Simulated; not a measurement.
**ZnSe: how the settings move a single-point run**

Question: which choices in the input matter for ZnSe? The cell is built on a prototype (rocksalt) and needn't be the phase found in nature.

Method: reference: DFT, PBEsol, plane waves, PAW.

7 further runs of the same task are left out: 2 for a known fault of the program, 5 that didn't finish.

### 1 The system as given

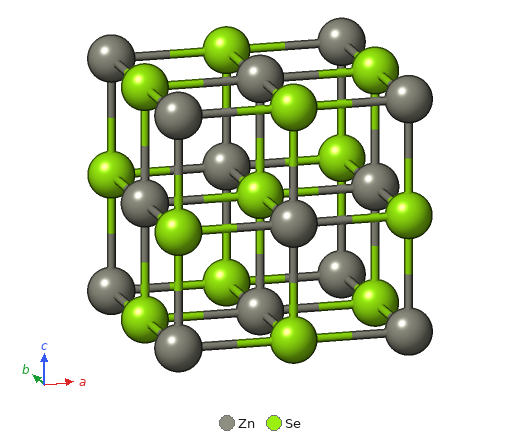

Start, viewed slightly off an axis; zinc grey, selenium green. Atoms on the faces are drawn again on the opposite ones. The cell drawn here is the conventional one.

Structure file:

```xyz
2
Lattice="0.0000 2.6588 2.6588 2.6588 0.0000 2.6588 2.6588 2.6588 0.0000" Properties=species:S:1:pos:R:3 pbc="T T T"
Zn    0.0000    0.0000    0.0000
Se    2.6588    2.6588    2.6588
```

### 2 The reference run

File input.yaml:

```yaml
crystal:
  lattice:
    - [0.0, 2.6587577905, 2.6587577905]
    - [2.6587577905, 0.0, 2.6587577905]
    - [2.6587577905, 2.6587577905, 0.0]
  atoms:
    - { symbol: Zn, position: [0.0, 0.0, 0.0] }
    - { symbol: Se, position: [0.5, 0.5, 0.5] }
kpoints:
  mp_grid: { grid: [6, 6, 6] }
hamiltonian:
  xc: pbesol
scf:
  occupations: { method: fermi_dirac, width: 0.02 }
  n_extra_bands: 4
output:
  forces: true
  stress: true
  eigenvalues: true
```

Command:

```sh
> dft run input.yaml --threads 4 --pin off --max-ram 3686MiB --backend cpu --events-out ev --progress --plain --runs-dir out
```

The main lines of its log:

```text
[...]
Basis set: ecut = 420 eV, 725 PW (Γ), exchange–correlation on 54×54×54 points (8 copies of the dense FFT grid, shifted against one another)
[...]
k-points: 16 of 216
[...]
SCF iter   1: F=—  HF=-8705.917527 eV  |F-HF|=—  |Δ(HF+E_count)|=         —  Δρ=2.11e-3  dr2=1.22e-3  ethr=1.77e-3  ⟨swp⟩=5.9  Hψ=1405  notcnv=0
preconditioner: auto → none  [insulator: Δε(μ)=0.356 eV  Ē_g=11.987 eV  σ=0.020 eV  W_gap=0.75  n_scr=14 (ndim 8)  ℏωp=25.7 eV  f_vac=0.003  D(μ)=1.04/eV (n_scr^D=8)  ε∞_Penn≈5.6]
SCF iter   2: F=—  HF=-8705.917196 eV  |F-HF|=—  |Δ(HF+E_count)|=   3.32e-4  Δρ=9.67e-4  dr2=2.45e-4  ethr=4.34e-6  ⟨swp⟩=2.2  Hψ=677  notcnv=0
[...]
SCF iter   5: F=—  HF=-8705.917137 eV  |F-HF|=—  |Δ(HF+E_count)|=   2.91e-6  Δρ=3.07e-5  dr2=2.03e-7  ethr=3.17e-8  ⟨swp⟩=2.6  Hψ=497  notcnv=0
SCF iter   6: F=-8705.917137 eV  HF=-8705.917137 eV  |F-HF|=2.47e-9  |Δ(HF+E_count)|=   1.17e-7  Δρ=4.81e-6  dr2=4.39e-9  ethr=3.57e-10  ⟨swp⟩=4.7  Hψ=1124  notcnv=0
[...]
SCF converged after 6 iterations
Free energy (F): -8705.917137 eV
[...]
E sigma→0 (E₀):  -8705.916511 eV
[...]
Fermi energy:    9.584353 eV
[...]
  P = ⅓ Tr σ = -1.9144 GPa (-19.144 kbar)
[...]
```

It took 0.4 s on 4 threads of an Arm CPU, shared host; peak memory 0.3 GiB.

### 3 Variant: occupations.method gaussian, occupations.width 0.2

Changes to input.yaml since step 2:

```diff
@@ -13,3 +13,3 @@
 scf:
-  occupations: { method: fermi_dirac, width: 0.02 }
+  occupations: { method: gaussian, width: 0.2 }
   n_extra_bands: 4
```

Command:

```sh
> dft run input.yaml --threads 4 --pin off --max-ram 3686MiB --backend cpu --events-out ev --progress --plain --runs-dir out
```

The program printed, cut to the lines that bear on the results:

```text
Warning: RAYON_NUM_THREADS=4 ignored (pool sized by the plan → 4); use --threads N
scf.n_extra_bands = 4 over 14 filled bands (N_el = 28.0): the run solves 18 bands
[...]
Pseudopotentials: kind: paw
Pseudopotential: Zn, paw, valence charge 12, recommended cutoff 420 eV (normal), Zn.paw
Pseudopotential: Se, paw, valence charge 16, recommended cutoff 420 eV (normal), Se.paw
Functional definition: PBEsol
[...]
Crystal: 2 atoms, lattice volume = 37.589 Å³
Basis set: ecut = 420 eV, 725 PW (Γ), exchange–correlation on 54×54×54 points (8 copies of the dense FFT grid, shifted against one another)
Bands: 18, of which v1, the nominal top of the filled ones, is band 14 counted from 1 (13 counted from 0)
Symmetry: 48 space group operations
Space group: Fm-3m (ITA 225), of the structure as read, at distance tolerance 3.3e-5 Å
k-points: 16 of 216
[...]
SCF iter   1: F=—  HF=-8705.921898 eV  |F-HF|=—  |Δ(HF+E_count)|=         —  Δρ=2.18e-3  dr2=1.25e-3  ethr=1.77e-3  ⟨swp⟩=5.0  Hψ=1337  notcnv=0
[...]
SCF iter   6: F=-8705.921190 eV  HF=-8705.921190 eV  |F-HF|=4.67e-9  |Δ(HF+E_count)|=   1.62e-7  Δρ=6.87e-6  dr2=8.30e-9  ethr=3.57e-10  ⟨swp⟩=5.2  Hψ=1268  notcnv=0
[...]
SCF converged after 6 iterations
Free energy (F): -8705.921190 eV
[...]
E sigma→0 (E₀):  -8705.917724 eV
Entropy (-TS):   -0.006932 eV (-3.466 meV/atom)
Fermi energy:    9.661091 eV
[...]
--- Forces (eV/Å), atoms counted from 1 ---
  atom   1  Zn    -0.00000000     0.00000000    -0.00000000
  atom   2  Se     0.00000000    -0.00000000    -0.00000000
[...]
--- Stress (GPa, compression-positive) ---
       -1.915325       0.000000       0.000000
        0.000000      -1.915325      -0.000000
        0.000000      -0.000000      -1.915325
  P = ⅓ Tr σ = -1.9153 GPa (-19.153 kbar)
--- Band table (eV; the first three rows and the last of 16) ---
  k-point 0: bands = ["-37.6000", "-37.6000", "-37.5962", "-37.5962", "-37.5962", "-4.5004", "2.8336", "2.8336", "2.8511", "2.8511", "2.8511", "9.0255", "9.0255", "9.0255", "10.2797", "18.0416", "18.0416", "18.0416"]
[...]
```

It took 0.38 s on 4 threads of an Arm CPU, shared host; peak memory 0.3 GiB.

Changing the smearing moves the energy by -0.6 meV/atom (σ→0 values).

### 4 Variant: ecutwfc 300

Changes to input.yaml since step 2:

```diff
@@ -19 +19,3 @@
   eigenvalues: true
+basis:
+  ecutwfc: 300
```

Command:

```sh
> dft run input.yaml --threads 4 --pin off --max-ram 3686MiB --backend cpu --events-out ev --progress --plain --runs-dir out
```

The program printed, cut to the lines that bear on the results:

```text
Warning: basis.ecutwfc = 300 eV is below the records' recommended 420 eV, and the density's cutoff is lower with it unless basis.ecutrho_ratio is high enough to keep the records' density cutoff: compare with a run at a higher cutoff
Warning: RAYON_NUM_THREADS=4 ignored (pool sized by the plan → 4); use --threads N
scf.n_extra_bands = 4 over 14 filled bands (N_el = 28.0): the run solves 18 bands
[...]
Pseudopotentials: kind: paw
Pseudopotential: Zn, paw, valence charge 12, recommended cutoff 420 eV (normal), Zn.paw
Pseudopotential: Se, paw, valence charge 16, recommended cutoff 420 eV (normal), Se.paw
Functional definition: PBEsol
[...]
Crystal: 2 atoms, lattice volume = 37.589 Å³
Basis set: ecut = 300 eV, 459 PW (Γ), exchange–correlation on 48×48×48 points (8 copies of the dense FFT grid, shifted against one another)
Bands: 18, of which v1, the nominal top of the filled ones, is band 14 counted from 1 (13 counted from 0)
Symmetry: 48 space group operations
Space group: Fm-3m (ITA 225), of the structure as read, at distance tolerance 3.3e-5 Å
k-points: 16 of 216
[...]
SCF iter   1: F=—  HF=-8705.795872 eV  |F-HF|=—  |Δ(HF+E_count)|=         —  Δρ=3.17e-3  dr2=2.25e-3  ethr=1.77e-3  ⟨swp⟩=5.8  Hψ=1252  notcnv=0
[...]
SCF iter   6: F=-8705.785712 eV  HF=-8705.785712 eV  |F-HF|=2.61e-8  |Δ(HF+E_count)|=   3.42e-6  Δρ=1.26e-5  dr2=5.96e-8  ethr=3.57e-10  ⟨swp⟩=2.8  Hψ=1184  notcnv=0
[...]
SCF converged after 6 iterations
Free energy (F): -8705.785712 eV
[...]
E sigma→0 (E₀):  -8705.785087 eV
Entropy (-TS):   -0.001251 eV (-0.626 meV/atom)
Fermi energy:    9.572382 eV
[...]
--- Forces (eV/Å), atoms counted from 1 ---
  atom   1  Zn    -0.00000000    -0.00000000    -0.00000000
  atom   2  Se     0.00000000    -0.00000000     0.00000000
[...]
--- Stress (GPa, compression-positive) ---
       -1.594664      -0.000000      -0.000000
       -0.000000      -1.594664      -0.000000
        0.000000      -0.000000      -1.594664
  P = ⅓ Tr σ = -1.5947 GPa (-15.947 kbar)
--- Band table (eV; the first three rows and the last of 16) ---
  k-point 0: bands = ["-37.7089", "-37.7089", "-37.7049", "-37.7049", "-37.7049", "-4.5064", "2.6975", "2.6975", "2.7144", "2.7144", "2.7144", "9.0212", "9.0212", "9.0212", "10.2818", "18.1134", "18.1134", "18.1134"]
[...]
```

Wall time 0.34 s (4 threads of an Arm CPU, shared host); peak memory 0.29 GiB.

Changing the cutoff moves the energy by +65.7 meV/atom, and the pressure goes from -1.9 to -1.6 GPa. The lower cutoff gives the higher energy: the smaller basis describes the state less well. The log warns that the cutoff is under what these potentials recommend, so the shift is basis error.

### 5 Changed: accuracy high

Changes to input.yaml since step 2:

```diff
@@ -19 +19,2 @@
   eigenvalues: true
+accuracy: high
```

Command:

```sh
> dft run input.yaml --threads 4 --pin off --max-ram 3686MiB --backend cpu --events-out ev --progress --plain --runs-dir out
```

The program printed, cut to the lines that bear on the results:

```text
Warning: RAYON_NUM_THREADS=4 ignored (pool sized by the plan → 4); use --threads N
scf.n_extra_bands = 4 over 14 filled bands (N_el = 28.0): the run solves 18 bands
[...]
Pseudopotentials: kind: paw
Pseudopotential: Zn, paw, valence charge 12, recommended cutoff 420 eV (normal), Zn.paw
Pseudopotential: Se, paw, valence charge 16, recommended cutoff 420 eV (normal), Se.paw
Functional definition: PBEsol
[...]
Crystal: 2 atoms, lattice volume = 37.589 Å³
Basis set: ecut = 420 eV, 725 PW (Γ), exchange–correlation on 60×60×60 points (8 copies of the dense FFT grid, shifted against one another)
Bands: 18, of which v1, the nominal top of the filled ones, is band 14 counted from 1 (13 counted from 0)
Symmetry: 48 space group operations
Space group: Fm-3m (ITA 225), of the structure as read, at distance tolerance 3.3e-5 Å
k-points: 16 of 216
[...]
SCF iter   1: F=—  HF=-8705.917528 eV  |F-HF|=—  |Δ(HF+E_count)|=         —  Δρ=2.11e-3  dr2=1.22e-3  ethr=1.77e-3  ⟨swp⟩=5.9  Hψ=1405  notcnv=0
[...]
SCF iter   8: F=-8705.917137 eV  HF=-8705.917137 eV  |F-HF|=0.00e0  |Δ(HF+E_count)|=  1.42e-10  Δρ=4.97e-8  dr2=5.49e-13  ethr=1.00e-12  ⟨swp⟩=4.5  Hψ=1539  notcnv=0
[...]
SCF converged after 8 iterations
Free energy (F): -8705.917137 eV
[...]
E sigma→0 (E₀):  -8705.916511 eV
Entropy (-TS):   -0.001251 eV (-0.626 meV/atom)
Fermi energy:    9.584329 eV
[...]
--- Forces (eV/Å), atoms counted from 1 ---
  atom   1  Zn    -0.00000000     0.00000000     0.00000000
  atom   2  Se     0.00000000    -0.00000000    -0.00000000
[...]
--- Stress (GPa, compression-positive) ---
       -1.914347       0.000000       0.000000
        0.000000      -1.914347      -0.000000
        0.000000      -0.000000      -1.914347
  P = ⅓ Tr σ = -1.9143 GPa (-19.143 kbar)
--- Band table (eV; the first three rows and the last of 16) ---
  k-point 0: bands = ["-37.5967", "-37.5967", "-37.5929", "-37.5929", "-37.5929", "-4.4991", "2.8324", "2.8324", "2.8499", "2.8499", "2.8499", "9.0268", "9.0268", "9.0268", "10.2800", "18.0418", "18.0418", "18.0418"]
[...]
```

Run time: 0.61 s. Hardware: 4 threads of an Arm CPU, shared host; peak memory 0.31 GiB.

The changed input (accuracy level) leaves the energy the same to the digits printed.

### 6 Changed: ecutwfc 200

Changes to input.yaml since step 2:

```diff
@@ -19 +19,3 @@
   eigenvalues: true
+basis:
+  ecutwfc: 200
```

Command:

```sh
> dft run input.yaml --threads 4 --pin off --max-ram 3686MiB --backend cpu --events-out ev --progress --plain --runs-dir out
```

The program printed, cut to the lines that bear on the results:

```text
Warning: basis.ecutwfc = 200 eV is below the records' recommended 420 eV, and the density's cutoff is lower with it unless basis.ecutrho_ratio is high enough to keep the records' density cutoff: compare with a run at a higher cutoff
Warning: RAYON_NUM_THREADS=4 ignored (pool sized by the plan → 4); use --threads N
scf.n_extra_bands = 4 over 14 filled bands (N_el = 28.0): the run solves 18 bands
[...]
Pseudopotentials: kind: paw
Pseudopotential: Zn, paw, valence charge 12, recommended cutoff 420 eV (normal), Zn.paw
Pseudopotential: Se, paw, valence charge 16, recommended cutoff 420 eV (normal), Se.paw
Functional definition: PBEsol
[...]
Crystal: 2 atoms, lattice volume = 37.589 Å³
Basis set: ecut = 200 eV, 259 PW (Γ), exchange–correlation on 36×36×36 points (8 copies of the dense FFT grid, shifted against one another)
Bands: 18, of which v1, the nominal top of the filled ones, is band 14 counted from 1 (13 counted from 0)
Symmetry: 48 space group operations
Space group: Fm-3m (ITA 225), of the structure as read, at distance tolerance 3.3e-5 Å
k-points: 16 of 216
[...]
SCF iter   1: F=—  HF=-8698.605196 eV  |F-HF|=—  |Δ(HF+E_count)|=         —  Δρ=6.74e-2  dr2=7.85e-1  ethr=1.77e-3  ⟨swp⟩=3.2  Hψ=1121  notcnv=0
[...]
SCF iter   7: F=-8696.366628 eV  HF=-8696.366628 eV  |F-HF|=3.22e-10  |Δ(HF+E_count)|=   1.30e-8  Δρ=1.64e-6  dr2=4.40e-10  ethr=3.57e-10  ⟨swp⟩=3.7  Hψ=749  notcnv=0
[...]
SCF converged after 7 iterations
Free energy (F): -8696.366628 eV
[...]
E sigma→0 (E₀):  -8696.366003 eV
Entropy (-TS):   -0.001250 eV (-0.625 meV/atom)
Fermi energy:    9.273773 eV
[...]
--- Forces (eV/Å), atoms counted from 1 ---
  atom   1  Zn    -0.00000000     0.00000000     0.00000000
  atom   2  Se     0.00000000    -0.00000000    -0.00000000
[...]
--- Stress (GPa, compression-positive) ---
        0.044257      -0.000000       0.000000
       -0.000000       0.044257       0.000000
        0.000000       0.000000       0.044257
  P = ⅓ Tr σ = 0.0443 GPa (0.443 kbar)
--- Band table (eV; the first three rows and the last of 16) ---
  k-point 0: bands = ["-40.9834", "-40.9834", "-40.9834", "-40.8939", "-40.8939", "-4.6979", "-0.4105", "-0.4105", "-0.4105", "-0.2307", "-0.2307", "8.8473", "8.8473", "8.8473", "9.9666", "18.1733", "18.1733", "18.1733"]
[...]
```

Wall time 0.3 s (4 threads of an Arm CPU, shared host); peak memory 0.27 GiB.

Changing the cutoff moves the energy by +4.78 eV/atom, and the pressure goes from -1.9 to 0.0 GPa. The lower cutoff gives the higher energy: the smaller basis describes the state less well. The log warns that the cutoff is under what these potentials recommend, so the shift is basis error.

### 7 All runs together

```tsv
run	ending	energy change	pressure (GPa)	gap (eV)	force (eV/Å)	cycles	time
reference	converged	0	-1.9	0.00	0.00	6	0.4 s
1: occupations.method gaussian, occupations.width 0.2	converged	-0.6 meV/atom (σ→0)	-1.9	0.00	0.00	6	0.38 s
2: ecutwfc 300	converged	+65.7 meV/atom	-1.6	0.00	0.00	6	0.34 s
3: accuracy high	converged	0.0 meV/atom	-1.9	0.00	0.00	8	0.61 s
4: ecutwfc 200	converged	+4.78 eV/atom	0.0	0.00	0.00	7	0.3 s
```

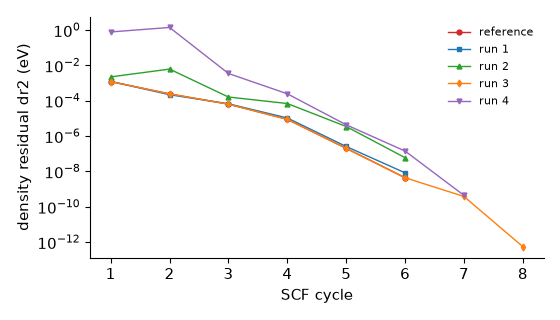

Residual by cycle in the longest SCF loop of each run; runs are numbered as in the table.

**Reading.** Semilocal functionals close small gaps, so the missing gap need not be the real solid's. Runs 2 and 4 ran under the cutoff that the potentials recommend, as the log warns, so basis error is mixed into their values, and swamps them where the cutoff is far short.
